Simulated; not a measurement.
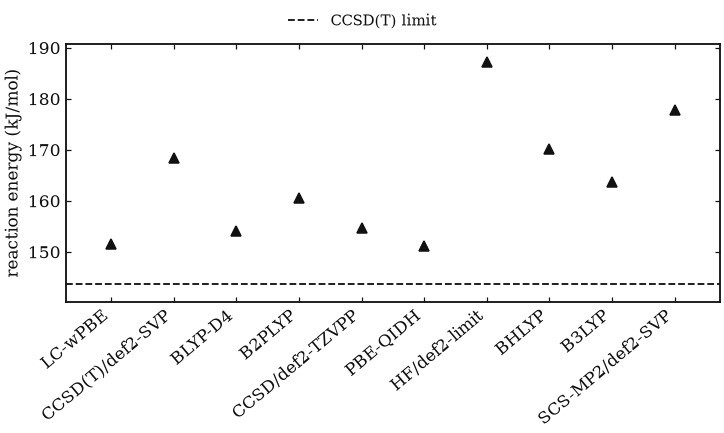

Electronic reaction energy of CH₃BF₂ (FBCF) + AlH₃ ([AlH3]) → CH₅AlBF (FC[BH][AlH2]) + HF (F) (SMILES in brackets) at several levels (functionals in def2-TZVPP unless a basis is named), isolated molecules at PBE0-D4 triple-zeta geometries, minima by their frequencies, no zero-point or thermal terms. The line is frozen-core CCSD(T) at the basis limit (MP2 extrapolated from triple and quadruple zeta, plus CCSD(T) less MP2 in a smaller set). B2PLYP and PBE-QIDH hold a correlation term that converges slowly with the basis, so part of the distance to the limit is basis error. No dispersion term is added to LC-wPBE, B2PLYP, PBE-QIDH, BHLYP and B3LYP. The distance of CCSD(T)/def2-SVP, CCSD/def2-TZVPP and SCS-MP2/def2-SVP to the limit includes basis error. The limit lies 6.2 kJ/mol from CCSD(T)/def2-TZVPP, so the line itself is uncertain by a part of that.

Which level comes closest to the line (CCSD(T) limit), and which misses most?

Closest PBE-QIDH (151.2 kJ/mol), against 143.6 kJ/mol; farthest HF/def2-limit (187.3 kJ/mol).

Give the values.

```tsv
level	kJ/mol	less CCSD(T) limit
LC-wPBE	151.6	8.0
CCSD(T)/def2-SVP	168.4	24.8
BLYP-D4	154.1	10.5
B2PLYP	160.5	16.9
CCSD/def2-TZVPP	154.6	11.0
PBE-QIDH	151.2	7.6
HF/def2-limit	187.3	43.7
BHLYP	170.2	26.6
B3LYP	163.7	20.1
SCS-MP2/def2-SVP	177.8	34.2
CCSD(T) limit	143.6	0.0
```

Known limits of this run: one conformer of each flexible molecule.
